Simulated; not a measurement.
# LiF in MgO: predicting the transmission of holes through a thicker layer

How it was computed: unnamed code, plane waves with PAW datasets, LDA. A layer of LiF (rock salt 001) is set into MgO (rock salt 001), which serves as both leads, on a net of side 2.878 Å (strains of −4.2 and 0.0 % against typed lattice constants near PBE's; against this functional's own they differ, even in sign), with spacings from relaxations of each crystal; the joins are as laid, not relaxed. T is the transmission of one spin for holes 0.15 eV into the lead's valence band (from the first grid energy with a channel), at the zone centre across the current, summed over the channels open there; d is the cell's length less the lead's stretch. The valence offset, layer less lead, is −3.65 eV between the band edges, whatever their valley.

The runs shown:

```tsv
stack (planes)	d (Å)	T
MgO 9 / LiF 2	3.92	1.11e−3
MgO 9 / LiF 4	7.73	2.83e−8
MgO 9 / LiF 6	11.55	3.57e−12
```

**Question.** A further stack, MgO 9 / LiF 8, has d = 15.36 Å. Fit T ∝ exp(−βd) to the rows shown and predict its T.

**Worked fit.** Take y = ln T: −6.80, −17.38 and −26.36. The means are d = 7.73 Å and y = −16.85; Σ(Δd Δy) = −74.61 and Σ(Δd)² = 29.11, so the slope is −2.563 Å⁻¹ (β = 2.563 Å⁻¹). At d = 15.36 Å, y = −16.85 − 2.563 × 7.63 = −36.40, or T = 1.56e−16.

What the calculation gave: The run gave T = 1.08e−16. The prediction is 1.45 times that, too high by 45 %. Step by step the slopes are 2.78, 2.35 and 2.73 Å⁻¹. How much of this is a real bend and how much error of the rows wasn't traced.

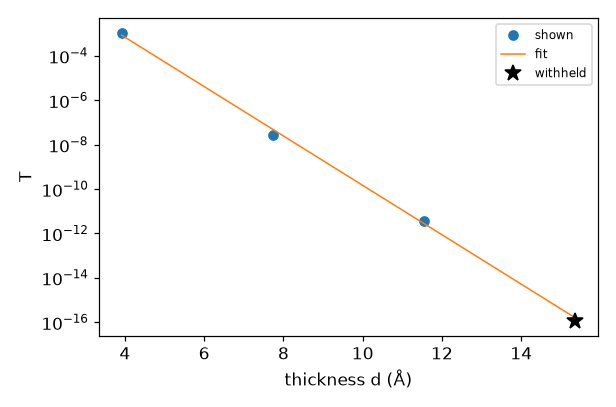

Fit and withheld run.

Caveats: The energy is tied to a grid of 0.11 eV, and to each cell's own Fermi level, so its depth in the band drifts by up to a step between stacks, which bends ln T. Semilocal functionals make gaps too small, often by an eV or more, which enters masses, offsets and β. No spin-orbit coupling. Series are chosen for lead steps under 40 meV (30 for wells), a barrier that blocks and a steady trend in the rows shown; the data set holds 236 series of this kind, and not all pass.

Wall times in the study that this comes from, which may hold more runs than are used here (LDA), all on 4 threads of Arm Neoverse V1, shared host:

| run | formula | atoms | k-mesh | cutoff | runs | wall time |
| --- | --- | --- | --- | --- | --- | --- |
| cell relaxation | LiF | 4 | 8×8×6 | 420 eV | 1 | 2.8 s |
| SCF and bands | LiF | 4 | 8×8×6 | 420 eV | 1 | 0.97 s |
| cell relaxation | MgO | 4 | 8×8×6 | 420 eV | 1 | 3.2 s |
| SCF and bands | MgO | 4 | 8×8×6 | 420 eV | 1 | 1.3 s |
| SCF and transmission | Li2Mg9O9F2 | 22 | 8×8×1 | 420 eV | 1 | 9.8 s |
| SCF and transmission | Li4Mg9O9F4 | 26 | 8×8×1 | 420 eV | 1 | 13 s |
| SCF and transmission | Li2Mg3O3F2 | 30 | 8×8×1 | 420 eV | 1 | 16 s |
| SCF, transmission and DOS | Li8Mg9O9F8 | 34 | 8×8×1 | 420 eV | 2 | 21 to 23 s each |
| align-bands (post-processing) | Li8Mg9O9F8 | 34 | – | – | 1 | 0.09 s |
| relaxation of atoms | Li8Mg9O9F8 | 34 | 8×8×1 | 420 eV | 1 | 35 s |

[Logs are printed without paths, hosts, clocks, repeated set-up lines and the standing remarks that a program may print on its own settings, such as how far it seeks lower states.]
